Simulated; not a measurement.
# Which axis? Three views of CdBr₂

CdBr₂, tetragonal, space group P4₂/nmc (No. 137); a = 4.119 Å and c = 11.834 Å. Cell and atoms were relaxed with PBEsol.

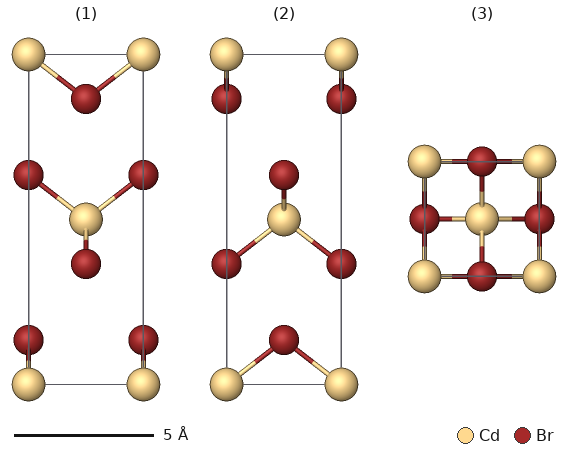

**Which panel looks down c?** Panel (3). Down c the outline of a tetragonal cell is a square, 4.12 Å on a side. The other two show rectangles of 4.12 by 11.83 Å.

Atoms that lie behind one another merge in such a view: the 17 balls drawn show at 11 places down a, 11 places down b and 9 places down c.

This arrangement was built for the calculation; it isn't taken from a measured crystal.

Run time: 75 s on 4 threads of Arm Neoverse V2, shared host (cell relaxation, PBEsol, CdBr2, 6 atoms, k-mesh 6×6×2, cutoff 1387.8 eV).
